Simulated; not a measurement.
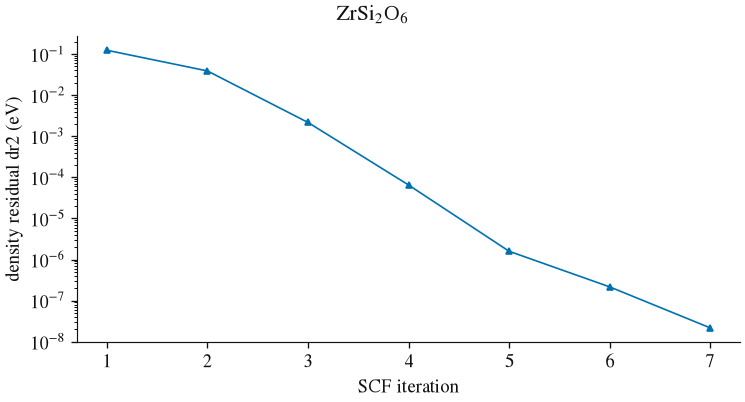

The plot shows the SCF iterations of a calculation: density residual dr2. The starting density is a sum of atomic densities corrected by a trained network.

ZrSi₂O₆ (9 atoms in the cell), run with an electronic-structure code.

```
crystal:
  lattice:
    - [3.5803680556, 0.0, 0.0]
    - [-1.7901840278, 3.1006896911, 0.0]
    - [0.0, 0.0, 7.448481775]
  atoms:
    - { symbol: Zr, position: [0.0, 0.0, 0.5] }
    - { symbol: Si, position: [0.6666666667, 0.3333333333, 0.8511011187] }
    - { symbol: Si, position: [0.3333333333, 0.6666666667, 0.1488988813] }
    - { symbol: O, position: [0.0, 0.0, 0.7850903221] }
    - { symbol: O, position: [0.3333333333, 0.6666666667, 0.3913126483] }
    - { symbol: O, position: [0.6666666667, 0.3333333333, 0.0814892084] }
    - { symbol: O, position: [0.6666666667, 0.3333333333, 0.6086873517] }
    - { symbol: O, position: [0.0, 0.0, 0.2149096779] }
    - { symbol: O, position: [0.3333333333, 0.6666666667, 0.9185107916] }
basis:
  ecutwfc: 420
kpoints:
  mp_grid: { grid: [12, 11, 5] }
hamiltonian:
  xc: pbe
scf:
  occupations: { method: gaussian, width: 0.02 }
  max_iter: 80
output:
  forces: true
  eigenvalues: true
  stress: true
```

Run as:
```bash
dft run input.yaml --threads 1 --pin off --max-ram 2560MiB --backend cpu --events-out ev --progress --plain --runs-dir out
```

How did this run end?

Converged, in 7 iterations. The residual falls at every step.

What is the residual at the start and at the end?

It starts near 0.1 and ends near 2 × 10⁻⁸ eV.

Is anything amiss with this input?

The input holds an odd setting (a mesh that breaks the symmetry). The SCF closed; whether the result suffers can't be told from this run alone.

Run time: the run behind this (9 atoms in its input) needed 45 s of wall time on one thread of Intel Xeon at 2.7 GHz, with a peak memory of 0.9 GiB. The host was shared, and the program was a development build.
